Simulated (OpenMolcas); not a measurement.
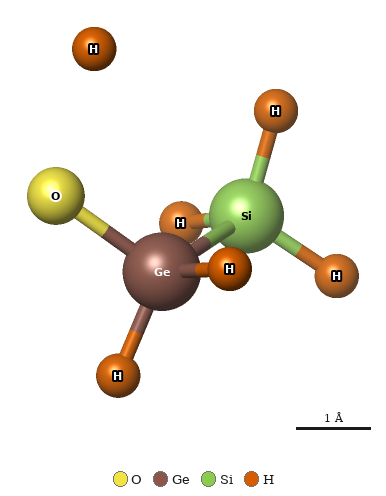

Fig. 1: The input geometry (ball-and-stick view, seen at a tilt). Sticks mark near contacts. Bond lengths as drawn: Ge–H 1.54 to 1.55 Å, Ge–O 1.79 Å, Ge–Si 2.39 Å and H–Si 1.49 Å.

Single-point calculation, with input and output: GeSiH6O (part 1 of 2)

- system: GeSiH6O
- method: CASPT2/cc-pVDZ (OpenMolcas 26.06)

A bond length was changed on purpose from its optimised value.

## The input
```
* GeH6OSi CASPT2

&GATEWAY
  BasLib=$CurrDir
  Coord
  9
  angstrom
  O       -1.295799       1.885562      -0.213759
  Ge       0.455901       1.781962       0.145541
  Si       0.895401      -0.128338       1.511441
  H       -1.973400       0.267900      -1.389000
  H        1.243301       1.714462      -1.183359
  H        0.757701       3.109062       0.856941
  H        2.355601      -0.250438       1.769441
  H        0.429701      -1.353838       0.807341
  H        0.176801      -0.013738       2.806841
  Basis=cc-pVDZ
  Group=NoSym

&SEWARD

&RASSCF
  FileOrb=$CurrDir/step2.RasOrb
  Spin=1
  Nactel=2 0 0
  Inactive=29
  Ras2=2
  OrbListing=Nothing

&CASPT2
  IPEA=0
  Imaginary=0.1
  Frozen=15
```

Machine: 1 thread of Intel Xeon @ 2.50GHz (Skylake/Cascade Lake), 160 GiB of memory available, shared host.

Launched with:
```bash
export MOLCAS_MEM=1860
pymolcas step4.input > step4.log
```

## The program's output
```
--- Start Module: gateway ---

                                              &GATEWAY

                       available to each process: 1.9 GB of memory, 1 thread

 Basis Set     1 Label: O.CC-PVDZ
 Basis set is read from library:.
 basistype.tbl is not found

 Basis Set     2 Label: GE.CC-PVDZ
 Basis set is read from library:.
 basistype.tbl is not found

 Basis Set     3 Label: SI.CC-PVDZ
 Basis set is read from library:.
 basistype.tbl is not found

 Basis Set     4 Label: H.CC-PVDZ
 Basis set is read from library:.
 basistype.tbl is not found

++    Symmetry information:
      ---------------------

                    Character Table for C1

                             E
                    a        1  x, y, xy, Rz, z, xz, Ry, yz, Rx, I
--

++    Basis set information:
      ----------------------

      Basis set label: O.CC-PVDZ.........

      Electronic valence basis set:
      ------------------
      Associated Effective Charge   8.000000 au
      Associated Actual Charge      8.000000 au
      Nuclear Model: Point charge

      Shell  nPrim  nBasis  Cartesian Spherical Contaminant
         s       9       3        X
         p       4       2        X
         d       1       1                 X

      Basis set label: GE.CC-PVDZ.........

      Electronic valence basis set:
      ------------------
      Associated Effective Charge  32.000000 au
      Associated Actual Charge     32.000000 au
      Nuclear Model: Point charge

      Shell  nPrim  nBasis  Cartesian Spherical Contaminant
         s      14       5        X
         p      11       4        X
         d       6       2                 X

      Basis set label: SI.CC-PVDZ.........

      Electronic valence basis set:
      ------------------
      Associated Effective Charge  14.000000 au
      Associated Actual Charge     14.000000 au
      Nuclear Model: Point charge

      Shell  nPrim  nBasis  Cartesian Spherical Contaminant
         s      12       4        X
         p       8       3        X
         d       1       1                 X

      Basis set label: H.CC-PVDZ.........

      Electronic valence basis set:
      ------------------
      Associated Effective Charge   1.000000 au
      Associated Actual Charge      1.000000 au
      Nuclear Model: Point charge

      Shell  nPrim  nBasis  Cartesian Spherical Contaminant
         s       4       2        X
         p       1       1        X
--

++    Molecular structure info:
      -------------------------

                    ************************************************
                    **** Cartesian Coordinates / bohr, angstrom ****
                    ************************************************

     Center  Label                x              y              z                     x              y              z
        1      O1              -2.448705       3.563196      -0.403946             -1.295799       1.885562      -0.213759
        2      GE2              0.861528       3.367420       0.275033              0.455901       1.781962       0.145541
        3      SI3              1.692063      -0.242524       2.856210              0.895401      -0.128338       1.511441
        4      H4              -3.729186       0.506258      -2.624830             -1.973400       0.267900      -1.389000
        5      H5               2.349498       3.239864      -2.236224              1.243301       1.714462      -1.183359
        6      H6               1.431847       5.875276       1.619384              0.757701       3.109062       0.856941
        7      H7               4.451441      -0.473259       3.343759              2.355601      -0.250438       1.769441
        8      H8               0.812017      -2.558383       1.525653              0.429701      -1.353838       0.807341
        9      H9               0.334105      -0.025961       5.304161              0.176801      -0.013738       2.806841

                    ***************************************
                    *    InterNuclear Distances / bohr    *
                    ***************************************

               1 O1            2 GE2           3 SI3           4 H4            5 H5            6 H6
    1 O1       0.000000
    2 GE2      3.384817        0.000000
    3 SI3      6.500621        4.514860        0.000000
    4 H4       3.989590        6.137597        7.745476        0.000000
    5 H5       5.146314        2.921770        6.204202        6.676377        0.000000
    6 H6       4.949572        2.902048        6.246993        8.571812        4.759537        0.000000
    7 H7       8.828945        6.087312        2.811603       10.173797        7.024362        7.238460
    8 H8       7.199263        6.056538        2.812128        6.873213        7.080624        8.456925
    9 H9       7.294420        6.089773        2.807741        8.925384        8.460782        7.043239

               7 H7            8 H8            9 H9
    7 H7       0.000000
    8 H8       4.571504        0.000000
    9 H9       4.582107        4.573694        0.000000

                    *******************************************
                    *    InterNuclear Distances / angstrom    *
                    *******************************************

               1 O1            2 GE2           3 SI3           4 H4            5 H5            6 H6
    1 O1       0.000000
    2 GE2      1.791168        0.000000
    3 SI3      3.439980        2.389161        0.000000
    4 H4       2.111200        3.247877        4.098729        0.000000
    5 H5       2.723312        1.546134        3.283122        3.532987        0.000000
    6 H6       2.619201        1.535698        3.305766        4.536008        2.518639        0.000000
    7 H7       4.672077        3.221267        1.487836        5.383742        3.717132        3.830428
    8 H8       3.809686        3.204982        1.488114        3.637148        3.746905        4.475212
    9 H9       3.860041        3.222569        1.485793        4.723110        4.477253        3.727121

               7 H7            8 H8            9 H9
    7 H7       0.000000
    8 H8       2.419136        0.000000
    9 H9       2.424746        2.420295        0.000000

                    **************************************
                    *    Valence Bond Angles / degree    *
                    **************************************
                          Atom centers                 Phi
                      5 H5       2 GE2      6 H6       109.62
                      7 H7       3 SI3      8 H8       108.76
                      7 H7       3 SI3      9 H9       109.26
                      8 H8       3 SI3      9 H9       108.95
--

            Nuclear Potential Energy            266.90409593 au

--- Stop Module: gateway /rc=_RC_ALL_IS_WELL_ ---

--- Start Module: seward ---

                                              &SEWARD

                       available to each process: 1.9 GB of memory, 1 thread

               SEWARD will generate:
                  Multipole Moment integrals up to order  2
                  Kinetic Energy integrals
                  Nuclear Attraction integrals (point charge)
                  One-Electron Hamiltonian integrals
                  Velocity integrals
                  Orbital angular momentum around (  0.6257   2.4669   0.8130 )
                  Velocity quadrupole around (  0.6257   2.4669   0.8130 )
                  Two-Electron Repulsion integrals

                   Integrals are discarded if absolute value <: 1.00E-14
                   Integral cutoff threshold is set to       <: 1.00E-16

            Nuclear Potential Energy            266.90409593 au

      Basis set specifications :
      Symmetry species         a
      Basis functions           89

--- Stop Module: seward /rc=_RC_ALL_IS_WELL_ ---
--- Module seward spent 4 seconds ---

--- Start Module: rasscf ---

                                              &RASSCF

                       available to each process: 1.9 GB of memory, 1 thread

      Header of the ONEINT file:
      --------------------------

      OrdInt status: non-squared

      Cartesian coordinates in angstrom:
      -----------------------------------------------------
      No.  Label        X            Y            Z
      -----------------------------------------------------
       1   O1        -1.29579900   1.88556200  -0.21375900
       2   GE2        0.45590100   1.78196200   0.14554100
       3   SI3        0.89540100  -0.12833800   1.51144100
       4   H4        -1.97340000   0.26790000  -1.38900000
       5   H5         1.24330100   1.71446200  -1.18335900
       6   H6         0.75770100   3.10906200   0.85694100
       7   H7         2.35560100  -0.25043800   1.76944100
       8   H8         0.42970100  -1.35383800   0.80734100
       9   H9         0.17680100  -0.01373800   2.80684100
      -----------------------------------------------------
      Nuclear repulsion energy =  266.90409593

++    Wave function specifications:
      -----------------------------

      Number of closed shell electrons          58
      Number of electrons in active shells       2
      Max number of holes in RAS1 space          0
      Max nr of electrons in RAS3 space          0
      Number of inactive orbitals               29
      Number of active orbitals                  2
      Number of secondary orbitals              58
      Spin quantum number                      0.0
      State symmetry                             1
--

++    Orbital specifications:
      -----------------------

      Symmetry species                           1
                                                 a
      Frozen orbitals                            0
      Inactive orbitals                         29
      Active orbitals                            2
      RAS1 orbitals                              0
      RAS2 orbitals                              2
      RAS3 orbitals                              0
      Secondary orbitals                        58
      Deleted orbitals                           0
      Number of basis functions                 89
--

++    CI expansion specifications:
      ----------------------------

      Number of CSFs                             3
      Number of spin combinations                3
      Number of determinants                     4
      Number of root(s) required                 1
      Root chosen for geometry opt.              1
      CI root used                               1

      highest root included in the CI            1
      max. size of the explicit Hamiltonian      3
--

++    Optimization specifications:
      ----------------------------

      RASSCF algorithm: Conventional
      Maximum number of macro iterations       200
      Maximum number of SX iterations          100
      Threshold for RASSCF energy            1.000E-08
      Threshold for max MO rotation          1.000E-01
      Threshold for max BLB element          1.000E-04
      Level shift parameter                  5.000E-01
      Make Quasi-Newton update
--

      The MO-coefficients are taken from the file:
      step2.RasOrb
      Title: RASSCF average (pseudo-natural) orbitals

      Total molecular charge    0.00
```

Time and hardware: the OpenMolcas run behind this (9 atoms in its input) needed 11 s of wall time on one thread of Intel Xeon Platinum 8259CL (Skylake/Cascade Lake). The machine was shared with other jobs.
